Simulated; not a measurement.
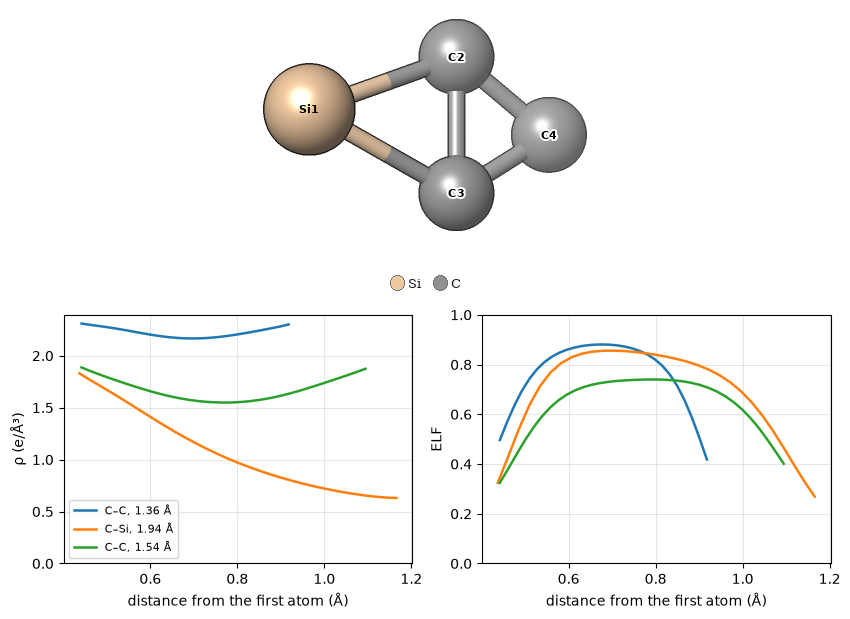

C3Si (charge +1, doublet). Electron density and electron localisation function along straight lines between neighbouring atoms. The curves leave out the atomic cores. The structure is drawn too.

Geometry: PBE-D4/def2-TZVP.

Computed with UKS PBE0-D4/def2-TZVP.

Question: Compare the contacts.

Answer: C–C (1.36 Å): the density is about 2.2 e/Å³ at the midpoint; the ELF peaks at about 0.90 between the atoms (a covalent bond).
C–Si (1.94 Å): ρ at the midpoint is about 0.75 e/Å³; the ELF peaks at about 0.85 between the atoms: a shared electron pair.
C–C (1.54 Å): the density is about 1.5 e/Å³ at the midpoint; the ELF peaks at about 0.75 between the atoms.

Time and hardware: the PBE0-D4/def2-TZVP single point behind this (4 atoms in its input) took 1.2 s (wall time) on 4 threads of Arm Neoverse V2. The host was shared, and the program was a development build.
